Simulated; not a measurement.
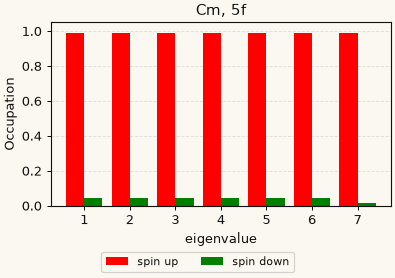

Eigenvalues of the local occupation matrix of the f shell (Löwdin-orthogonalised atomic projectors).

System: CmIr₂, space group Fd-3m, 6 atoms in the cell, MgCu2 type.

```cif
data_structure
_symmetry_space_group_name_H-M 'Fd-3m:1'
_symmetry_Int_Tables_number 227
_cell_length_a 7.6260
_cell_length_b 7.6260
_cell_length_c 7.6260
_cell_angle_alpha 90.000
_cell_angle_beta 90.000
_cell_angle_gamma 90.000
_cell_volume 443.49
loop_
_atom_site_label
_atom_site_type_symbol
_atom_site_symmetry_multiplicity
_atom_site_Wyckoff_symbol
_atom_site_fract_x
_atom_site_fract_y
_atom_site_fract_z
_atom_site_occupancy
Cm1 Cm 8 a 0.25000 0.25000 0.25000 1
Ir1 Ir 16 d 0.12500 0.62500 0.12500 1
```

DFT PBE, scalar-relativistic, plane waves, PAW, spin-polarised, 8×8×8 k mesh, 420 eV cutoff, Gaussian smearing of 0.05 eV.

What configuration do these occupations show?

Counting eigenvalues over 0.6 as filled, Cm has 7 filled f states (f⁷), 7 up and 0 down; the eigenvalues sum to 7.2. The small eigenvalues come from mixing with neighbours' orbitals.

The run may have settled in a state above the lowest, so this need not be the ground state. Spin-orbit coupling is left out, which matters for Cm and Ir.

Cost: a run of the calculation behind this (6 atoms in its input, 2 SCF iterations) needed 42 s of wall time on 4 threads of Arm Neoverse V2, with a peak memory of 1.3 GiB. Command: `dft run input.yaml --threads 4 --pin off --max-ram 8192MiB --backend cpu --events-out ev --progress --plain --runs-dir out`. The host was shared, so the time is rough. The program was a development build.
